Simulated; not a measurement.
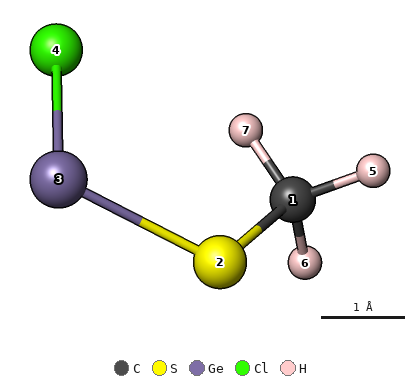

*The structure (ball-and-stick view, seen at a tilt; atoms are numbered from 1 in the order of the input). Sticks mark near contacts.*

## Run report: CH3ClGeS, single-point calculation

The run: single-point calculation of CH3ClGeS. Method and program: PBE0/def2-SVP, RKS.

The geometry comes from this level: PBE0-D4/def2-TZVP.

Input
```yaml
crystal:
  periodic: [false, false, false]
  atoms:
    - {symbol: C, position_ang: [-0.339000, 0.711200, -0.543400]}
    - {symbol: S, position_ang: [0.724500, -0.654600, -1.064400]}
    - {symbol: Ge, position_ang: [1.201700, -2.013500, 0.623400]}
    - {symbol: Cl, position_ang: [0.121300, -1.067800, 2.295100]}
    - {symbol: H, position_ang: [0.172300, 1.646800, -0.767100]}
    - {symbol: H, position_ang: [-1.267200, 0.659600, -1.111400]}
    - {symbol: H, position_ang: [-0.552400, 0.650100, 0.522400]}
basis:
  gaussian: {orbitals: def2-SVP}
hamiltonian: {xc: pbe0}
accuracy: high
output: {orbitals: {seedname: orbitals}}
```

Command:
```bash
dft run in.yaml --threads 1 --pin off --max-ram 2610MiB --events-out events.jsonl --progress --plain --runs-dir runs
```

The program's output
```
Functional definition: PBE0
  name "PBE0"
  parameter a = 0.25
  parameter kappa = 0.804
  parameter beta = 0.06672455060314922
  exchange = (1 - a)*pbe_x(kappa = kappa, mu = beta*pi^2/3) + a*exact_x
  correlation = pbe_c(beta = beta)
1997 factors; integrals over basis functions are off by at most 8.7e-9 eV
mean field evaluation 1: about -80929.0757 eV, gradient 3.6e1 eV
mean field evaluation 2: about -80925.6125 eV, gradient 4.9e1 eV
mean field evaluation 4: about -80932.3697 eV, gradient 2.5e0 eV
mean field evaluation 8: about -80932.5457 eV, gradient 2.3e-1 eV
mean field evaluation 16: about -80932.5459 eV, gradient 4.8e-5 eV
mean field -80932.54585263 eV, -2974.2162020343 hartree, gradient 2.3e-8 eV, S^2 0.000000; 0 other end points of the search recorded, 0 dependent functions left out
reference -80932.54585472 eV, -2974.2162021110 hartree; 37, 37 occupied and 60, 60 virtual orbitals, 1997 factors
Total energy: -80932.54585472 eV, -2974.2162021110 hartree
```

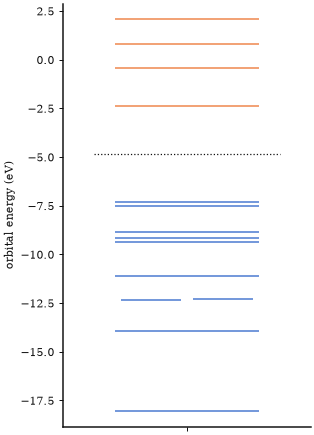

*Orbital energies near the frontier; the dotted line parts filled from empty levels, and levels within 0.02 eV of each other stand side by side.*

Highest filled −7.32 eV, lowest empty −2.35 eV, 4.97 eV apart.

Summary

| quantity | value |
| --- | --- |
| outcome | converged |
| total energy | −2974.216202 hartree |
| basis functions | 97 |
| SCF solution under orbital rotations | stable |
| HOMO | −7.32 eV |
| LUMO | −2.35 eV |
| hardware | 1 thread of Arm Neoverse V1, 24 GiB of memory available, shared host |
| wall time | 10 s |
| peak memory | 0.37 GiB |
